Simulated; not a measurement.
# C2H9ClHfN2O: what the fields show

```yaml
atoms:
  - { symbol: C, position_ang: [1.5559, 0.3256, 1.1101] }
  - { symbol: N, position_ang: [0.6437, -0.2203, 0.1309] }
  - { symbol: C, position_ang: [1.0725, -1.4959, -0.3803] }
  - { symbol: Hf, position_ang: [-0.9763, 0.9258, -0.2485] }
  - { symbol: N, position_ang: [-2.0737, -0.0523, -1.6433] }
  - { symbol: O, position_ang: [-2.0544, 1.1106, 1.3406] }
  - { symbol: Cl, position_ang: [-0.1638, 3.0260, -1.0515] }
  - { symbol: H, position_ang: [1.2093, 1.3011, 1.4769] }
  - { symbol: H, position_ang: [2.5572, 0.4884, 0.6874] }
  - { symbol: H, position_ang: [1.6606, -0.3325, 1.9848] }
  - { symbol: H, position_ang: [1.1665, -2.2417, 0.4228] }
  - { symbol: H, position_ang: [0.3537, -1.8754, -1.1082] }
  - { symbol: H, position_ang: [2.0534, -1.4234, -0.8724] }
  - { symbol: H, position_ang: [-2.9863, -0.4617, -1.5024] }
  - { symbol: H, position_ang: [-1.8502, -0.0920, -2.6288] }
  - { symbol: H, position_ang: [-2.1680, 1.0177, 2.2820] }
```

Geometry: PBE0-D4/def2-TZVP; core potentials replace the inner electrons of Hf.

Theory: RKS PBE0-D4/def2-TZVPP.

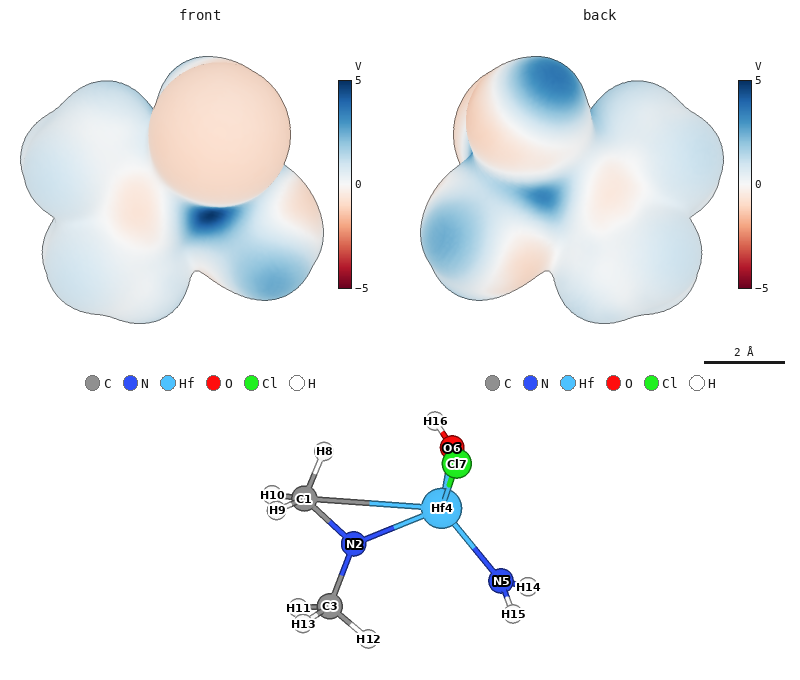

Figure 1. The electrostatic potential painted on the density surface at 0.004 e/bohr³, seen from the front and from behind; red is negative and blue positive. The bare structure is drawn below in the same view.

Question: Which sites attract a positive test charge, and which a negative one?

Answer: A positive charge is drawn to the negative regions and a negative charge to the positive ones. The most negative region (about −1.2 V) lies over O6, the most positive (about +4.0 V) over Hf4. O6 is a likely acceptor of a hydrogen bond.

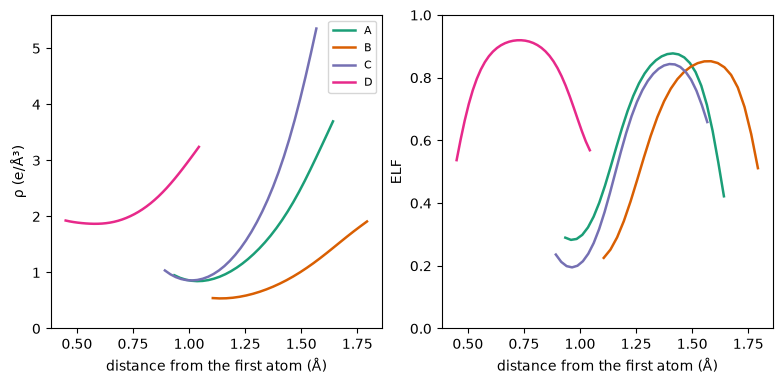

Figure 2. Electron density and ELF along straight lines between neighbouring atoms. The curves leave out the atomic cores.

Question: Which curve belongs to which contact (C–N, Hf–Cl, Hf–N and Hf–O)? The first atom named is at distance zero.

Answer: Curve A: Hf–N (2.02 Å): ρ at the midpoint is about 0.85 e/Å³; the ELF peaks at about 0.90 in the valence shell of N, 0.6 Å from its nucleus, and is about 0.30 at the midpoint. Curve B: Hf–Cl (2.39 Å): ρ at the midpoint is about 0.55 e/Å³; the ELF peaks at about 0.85 in the valence shell of Cl, 0.8 Å from its nucleus, and is about 0.35 at the midpoint. Curve C: Hf–O (1.93 Å): ρ is about 0.88 e/Å³ halfway; the ELF peaks at about 0.85 in the valence shell of O, 0.5 Å from its nucleus, and drops to about 0.20 between the two atoms. Curve D: C–N (1.44 Å): ρ is about 2 e/Å³ halfway; the ELF peaks at about 0.90 between the atoms (a covalent bond).

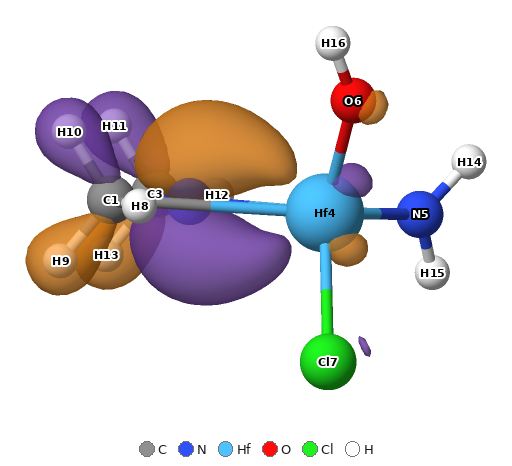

Figure 3. The HOMO at ±0.15 Å⁻³ᐟ² (orange and purple are the two phases), seen from one side.

Question: What is the character of this orbital?

Answer: Its weight (Hirshfeld) is mainly on N2 (about 50 %), Hf4 (about 15 %), C3 (about 10 %) and C1 (about 10 %). Its energy is −6.45 eV.

The PBE0-D4/def2-TZVPP single point behind this (16 atoms in its input) took 3.6 s of wall time on one NVIDIA H100 GPU, with 2 threads of AMD EPYC 7R13. The command was `dft run in.yaml --threads 2 --pin off --events-out ev --progress --plain --max-ram 22528MiB --backend cuda --devices 0, --max-vram 18GiB`. The host and GPU were shared, so the time is rough. The program was a development build.
